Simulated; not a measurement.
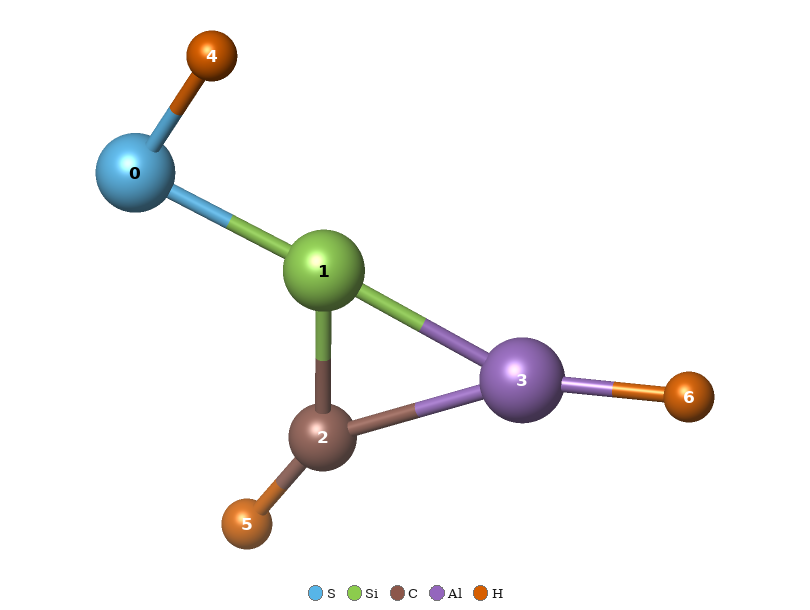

Starting geometry of the run. Atoms are numbered from 0, in the order of the input.

The calculation was set up as follows.

```yaml
crystal:
  periodic: [false, false, false]
  atoms:
    - {symbol: S, position_ang: [-2.107085, -0.059633, -0.470542]}
    - {symbol: Si, position_ang: [-0.395983, 0.208495, -0.231704]}
    - {symbol: C, position_ang: [0.332140, -0.957938, 0.704025]}
    - {symbol: Al, position_ang: [1.434760, 0.445101, 0.057135]}
    - {symbol: H, position_ang: [-2.104814, 1.139581, -1.251307]}
    - {symbol: H, position_ang: [0.201368, -1.945252, 1.315396]}
    - {symbol: H, position_ang: [2.639615, 1.169647, -0.123004]}
basis:
  gaussian: {orbitals: def2-SVP}
hamiltonian: {xc: pbe, dispersion: d4}
relax: {f_tol: 0.03, max_steps: 250}
```

Command:

```sh
dft run in.yaml --threads 2 --pin off --events-out ev --progress --plain --max-ram 4352MiB
```

Result (its end):

```
mean field -26371.93472341 eV, -969.1507255458 hartree, gradient 2.3e-5 eV, S^2 0.000000; 1 other end points of the search recorded, 0 dependent functions left out
the calculation of the forces begins
reference -26371.93476016 eV, -969.1507268964 hartree; 26, 26 occupied and 57, 57 virtual orbitals, 926 factors
Total energy: -26372.12898245 eV, -969.1578644340 hartree
Atom 0 at    -2.619136    -0.020462    -0.618681 Å, force     0.001605     0.001119     0.000556 eV/Å
Atom 1 at    -0.501787     0.215128    -0.260822 Å, force     0.006196    -0.005206    -0.002634 eV/Å
Atom 2 at     0.482015    -0.907936     0.705297 Å, force    -0.016746     0.007939     0.004668 eV/Å
Atom 3 at     1.762096     0.388343     0.172215 Å, force     0.002174     0.001334     0.000521 eV/Å
Atom 4 at    -2.709913     1.108615    -1.378378 Å, force     0.000391    -0.000900     0.001597 eV/Å
Atom 5 at     0.380500    -1.838402     1.290330 Å, force     0.006703    -0.003738    -0.003688 eV/Å
Atom 6 at     3.206227     1.054716     0.090037 Å, force    -0.000322    -0.000547    -0.001019 eV/Å
Dipole moment:     0.152846     0.186601    -0.083975 e Å
```

Cost: the calculation behind this (7 atoms in its input) took 18 s (wall time) on 2 threads of Arm Neoverse V1. The host was shared, and the program was a development build.
